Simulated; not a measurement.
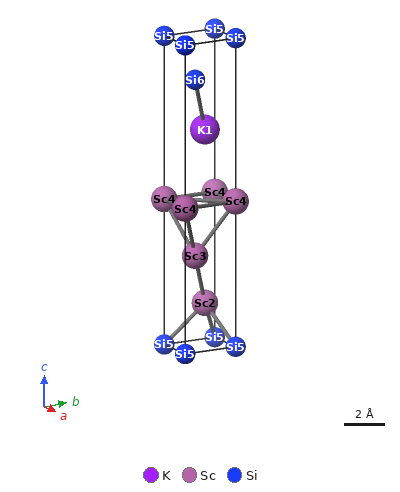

The structure (ball-and-stick view of the cell of the calculation, seen slightly off an axis; atoms are numbered from 1 in the order of the input). An atom can appear more than once, as a periodic image.

## Single-point calculation, with input and output: KSc₃Si₂

- system: KSc₃Si₂ (6 atoms in the cell)
- method: DFT PBE, scalar-relativistic, plane waves, PAW, no spin polarisation

The structure was made by a generator, so it may or may not be a known phase. Figures and captions count atoms from 1; the log counts them from 0 in places.

Log
```
Engine: dft, aarch64-unknown-linux-gnu
Pseudopotentials: kind: paw
Pseudopotential: K, paw, valence charge 9, recommended cutoff 420 eV (normal), K.paw
Pseudopotential: Sc, paw, valence charge 11, recommended cutoff 420 eV (normal), Sc.paw
Pseudopotential: Si, paw, valence charge 4, recommended cutoff 420 eV (normal), Si.paw
Functional definition: PBE
  parameter kappa = 0.804
  parameter beta = 0.06672455060314922
  exchange = pbe_x(kappa = kappa, mu = beta*pi^2/3)
  correlation = pbe_c(beta = beta)
Crystal: 6 atoms, lattice volume = 182.906 Å³
Basis set: ecut = 420 eV, 3557 PW (Γ), exchange–correlation on 50×50×216 points (8 copies of the dense FFT grid, shifted against one another)
Bands: 31, of which v1, the nominal top of the filled ones, is band 25 counted from 1 (24 counted from 0)
Symmetry: 6 space group operations
Space group: P3m1 (ITA 156), of the structure as read, at distance tolerance 5.7e-5 Å
k-points: 7 of 36 (time reversal used)
Non-local potential: K, projectors of the file, l = 0: 3, l = 1: 2, l = 2: 2
Non-local potential: Sc, projectors of the file, l = 0: 3, l = 1: 2, l = 2: 3, l = 3: 1
Non-local potential: Si, projectors of the file, l = 0: 2, l = 1: 2, l = 2: 2
PAW form: soft (Blöchl's): semilocal exchange-correlation on the pseudo side does not see the compensation charge
PAW one-centre angular grid: K, 110 points (default); XC on 64 Gauss nodes
PAW one-centre angular grid: Sc, 590 points (default); XC on 64 Gauss nodes
PAW one-centre angular grid: Si, 110 points (default); XC on 64 Gauss nodes
Initial density: superposition of atomic densities (neutral atoms: chi_scale 0, normalization atom), corrected by the library's trained network
Initial wavefunctions: pseudopotential atomic-orbital guess
Functional: x = pbe(κ = 0.804, μ = 0.2195149727645171), c = pbe(β = 0.06672455060314922)
SCF iter   1: F=—  HF=-9213.864580 eV  |F-HF|=—  |Δ(HF+E_count)|=         —  Δρ=9.60e-3  dr2=4.75e0  ethr=1.77e-3  ⟨swp⟩=7.6  Hψ=1019  notcnv=0
preconditioner: auto → Kerker (q_TF=auto, 2.198 Å⁻¹)  [metal: Δε(μ)=0.063 eV  Ē_g=3.297 eV  σ=0.100 eV  W_gap=0.33  n_scr=40 (ndim 8)  ℏωp=11.6 eV  f_vac=0.000  D(μ)=10.81/eV (n_scr^D=94)]
SCF iter   2: F=—  HF=-9213.800795 eV  |F-HF|=—  |Δ(HF+E_count)|=   6.38e-2  Δρ=3.33e-3  dr2=3.51e-1  ethr=1.77e-3  ⟨swp⟩=1.0  Hψ=273  notcnv=0
SCF iter   3: F=—  HF=-9213.791049 eV  |F-HF|=—  |Δ(HF+E_count)|=   9.75e-3  Δρ=1.65e-3  dr2=1.94e-2  ethr=7.01e-4  ⟨swp⟩=1.0  Hψ=213  notcnv=0  defer=1
SCF iter   4: F=—  HF=-9213.789805 eV  |F-HF|=—  |Δ(HF+E_count)|=   1.24e-3  Δρ=5.67e-4  dr2=4.43e-3  ethr=3.88e-5  ⟨swp⟩=2.0  Hψ=230  notcnv=0  defer=1
SCF iter   5: F=—  HF=-9213.789588 eV  |F-HF|=—  |Δ(HF+E_count)|=   2.17e-4  Δρ=2.21e-4  dr2=7.10e-4  ethr=8.86e-6  ⟨swp⟩=1.7  Hψ=222  notcnv=0  defer=1
SCF iter   6: F=—  HF=-9213.789563 eV  |F-HF|=—  |Δ(HF+E_count)|=   2.49e-5  Δρ=7.88e-5  dr2=5.02e-5  ethr=1.42e-6  ⟨swp⟩=2.0  Hψ=231  notcnv=0  defer=1
SCF iter   7: F=—  HF=-9213.789659 eV  |F-HF|=—  |Δ(HF+E_count)|=   9.61e-5  Δρ=4.34e-5  dr2=1.48e-5  ethr=1.00e-7  ⟨swp⟩=2.0  Hψ=257  notcnv=0  defer=2
SCF iter   8: F=—  HF=-9213.789659 eV  |F-HF|=—  |Δ(HF+E_count)|=   5.17e-7  Δρ=1.35e-5  dr2=1.97e-6  ethr=2.96e-8  ⟨swp⟩=2.0  Hψ=233  notcnv=0  defer=2
SCF iter   9: F=-9213.789659 eV  HF=-9213.789659 eV  |F-HF|=2.71e-8  |Δ(HF+E_count)|=   8.62e-8  Δρ=3.40e-6  dr2=5.15e-8  ethr=2.00e-10  ⟨swp⟩=8.6  Hψ=935  notcnv=0
SCF 1 converged in 9 iterations: F = -9213.789659 eV  dr2 = 5.15e-8
  greatest PAW one-centre occupation: 0.998 electrons in one spin orbital (limit 2), on the Sc atom at site 3 (counted from 0), in its partial waves of l = 0
```

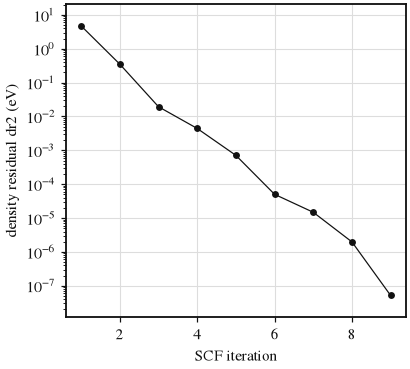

Convergence of the self-consistent field: density residual dr2 against the SCF iteration. The residual falls at every step.

```
SCF converged after 9 iterations
Free energy (F): -9213.789659 eV
Harris-Foulkes:  -9213.789659 eV  (|F-HF|=2.71e-8)
Internal energy: -9213.725801 eV  (E = F + TS)
E sigma→0 (E₀):  -9213.757730 eV
Entropy (-TS):   -0.063858 eV (-10.643 meV/atom)
Fermi energy:    5.759319 eV
--- Per-component energies (eV) ---
  E_band       = -728.156775
  E_kinetic    = 1094.950399
  E_local      = -4701.000796  (includes V_loc(G=0)·N_el)
  E_nonlocal   = 311.747274
  E_hartree    = 1788.888475
  E_xc         = -548.914352
  E_vxc        = -632.791871  (∫ρ·V_xc dr)
  E_paw        = -4671.011725  (= ΣΔE_a)
  E_vpaw       = -378.841871  (= ΣTr[D̂ρ^β])
  E_aug_tail   = 0.000040  (compensation charges beyond the density's cutoff)
  E_ewald      = -2488.385114
  E_smearing   = -0.063858  (= −TS)
  E_closure    = -0.000000  (closes the sum)
  Σ components = -9213.789659   (vs F -9213.789659, Δ=0.00e0)
--- Forces (eV/Å), atoms counted from 1 ---
  atom   1  K      0.00000000     0.00000000     0.11585623
  atom   2  Sc     0.00000000     0.00000000     0.09801776
  atom   3  Sc     0.00000000     0.00000000     0.26898889
  atom   4  Sc    -0.00000000    -0.00000000    -0.62646002
  atom   5  Si    -0.00000000    -0.00000000    -1.75226070
  atom   6  Si     0.00000000     0.00000000     1.89585841
  max |Σ_I F_I| component: 5.72e-7 eV/Å
--- Stress (GPa, compression-positive) ---
       -7.346862      -0.000000      -0.000000
       -0.000000      -7.346862      -0.000000
       -0.000000      -0.000000      -5.370619
  P = ⅓ Tr σ = -6.6881 GPa (-66.881 kbar)
--- Band table (eV; the first three rows and the last of 7) ---
  k-point 0: bands = ["-44.4917", "-44.2803", "-44.1827", "-25.8296", "-23.0937", "-23.0366", "-23.0366", "-22.9044", "-22.8274", "-22.8274", "-22.7328", "-22.7328", "-22.7256", "-9.2645", "-9.1442", "-9.1442", "-3.7524", "-0.9583", "1.5985", "2.6788", "3.2808", "4.9494", "5.4700", "6.5400", "6.5400", "6.5741", "6.8928", "6.8928", "6.9591", "6.9591", "7.1262"]
  k-point 1: bands = ["-44.4897", "-44.2782", "-44.1810", "-25.8147", "-23.0899", "-23.0583", "-23.0419", "-22.8999", "-22.8514", "-22.8331", "-22.7511", "-22.7374", "-22.7250", "-9.2774", "-9.2388", "-9.1726", "-3.4028", "-0.6666", "2.0416", "3.0522", "3.6448", "5.1636", "5.3770", "5.7332", "6.3260", "6.4859", "6.5002", "6.5856", "6.8489", "7.0568", "7.1511"]
  k-point 2: bands = ["-44.4858", "-44.2739", "-44.1775", "-25.7846", "-23.1016", "-23.0824", "-23.0524", "-22.8990", "-22.8911", "-22.8446", "-22.7842", "-22.7467", "-22.7269", "-9.5309", "-9.2288", "-9.1878", "-2.4093", "-0.0581", "3.0051", "3.3272", "3.8538", "4.4334", "5.2542", "5.6417", "5.7522", "5.9694", "6.0495", "6.2368", "6.4897", "7.0097", "7.0291"]
  k-point 6: bands = ["-44.4828", "-44.2707", "-44.1749", "-25.7619", "-23.0982", "-23.0957", "-23.0770", "-22.8944", "-22.8922", "-22.8855", "-22.7847", "-22.7781", "-22.7285", "-9.4985", "-9.4951", "-9.1494", "-0.5983", "-0.4014", "3.0119", "3.5223", "3.5906", "5.1861", "5.2147", "5.3129", "5.4198", "5.6914", "5.9036", "6.0939", "6.2460", "6.2546", "6.3932"]
```

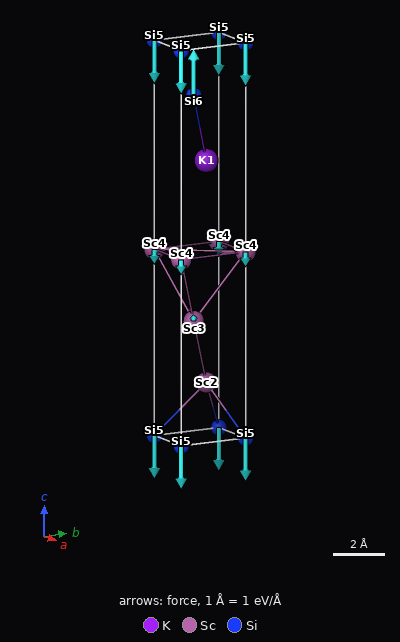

Forces on the atoms as teal arrows (ball-and-stick view of the cell of the calculation, seen slightly off an axis; atoms are numbered from 1 in the order of the input); the smallest are left out. The largest act on Si6 (1.90 eV/Å); Si5 (1.75 eV/Å); Sc4 (0.63 eV/Å). The geometry is not a stationary point of this energy.

The run was set up as follows.

Input file
```yaml
crystal:
  lattice:
    - [3.67786523, 0.0, 0.0]
    - [-1.83893262, 3.18512472, 0.0]
    - [0.0, 0.0, 15.61373137]
  atoms:
    - { symbol: K, position: [0.33333333, 0.66666667, 0.69114091] }
    - { symbol: Sc, position: [0.33333333, 0.66666667, 0.12955429] }
    - { symbol: Sc, position: [0.66666667, 0.33333333, 0.30035165] }
    - { symbol: Sc, position: [0.0, 0.0, 0.47114902] }
    - { symbol: Si, position: [0.0, 0.0, 0.0] }
    - { symbol: Si, position: [0.66666667, 0.33333333, 0.87044571] }
basis:
  ecutwfc: 420
kpoints:
  mp_grid: { grid: [6, 6, 1] }
hamiltonian:
  xc: pbe
scf:
  occupations: { method: gaussian, width: 0.1 }
  lower_state_search: "off"
output:
  forces: true
  stress: true
  eigenvalues: true
```

Launched with:
```bash
dft run input.yaml --threads 1 --pin off --max-ram 2560MiB --backend cpu --events-out ev --progress --plain --runs-dir out
```

Results in brief

```csv
quantity,value
outcome,converged
space group (tolerance 0.01 Å),P3m1 (156)
electrons treated,50
free energy,−9213.7897 eV
Fermi energy,5.759 eV
gap on the k-point mesh,none (metallic)
pressure,−6.69 GPa
largest force (length of the vector),1.896 eV/Å
hardware,"1 thread of Arm Neoverse N1, 54 GiB of memory available, shared host"
wall time,7.6 s
peak memory,0.36 GiB
```

Notes

The cell is under a tension of 6.7 GPa at this level, so it is not at its equilibrium volume.
